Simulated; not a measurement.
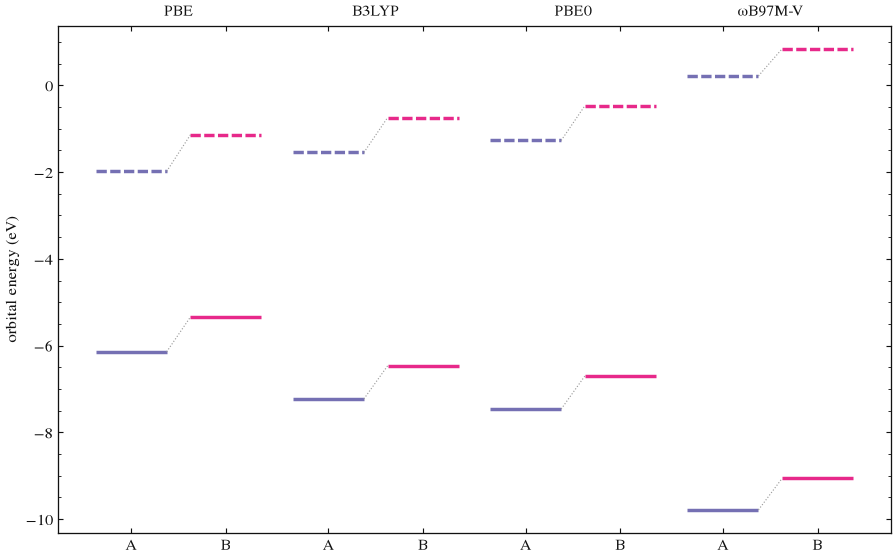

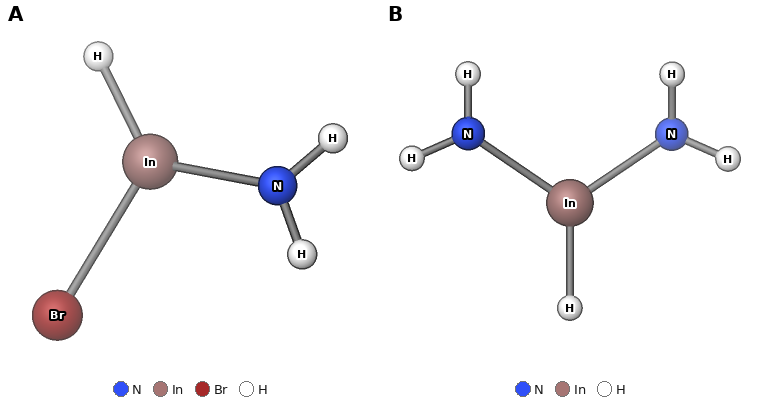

One change: A, InNH₃Br (SMILES [NH2][InH][Br]), becomes B, InN₂H₅ (SMILES [NH2][InH][NH2]). Br on In is replaced by NH₂. HOMO (solid) and LUMO (dashed) computed in def2-TZVPP at PBE0-D4/def2-TZVP geometries, both minima by their frequencies, gas phase. Empty levels above zero depend strongly on the basis.

What does the change do to HOMO and LUMO?

PBE: the HOMO rises by 0.80 eV, the LUMO rises by 0.84 eV, and the separation goes from 4.16 to 4.20 eV. B3LYP: the HOMO rises by 0.76 eV, the LUMO rises by 0.80 eV, and the separation goes from 5.68 to 5.72 eV. PBE0: the HOMO rises by 0.76 eV, the LUMO rises by 0.80 eV, and the separation goes from 6.19 to 6.23 eV. ωB97M-V: the HOMO rises by 0.73 eV, the LUMO rises by 0.62 eV, and the separation goes from 10.00 to 9.90 eV.

Do the functionals agree on the effect?

They agree on the direction for both levels; the HOMO shift lies between 0.73 and 0.80 eV and the LUMO shift between 0.62 and 0.84 eV, while the separations themselves differ by up to 5.8 eV between functionals.

Known limits of this run: core potentials past krypton; spin-orbit coupling is left out, and with In it can shift these values.
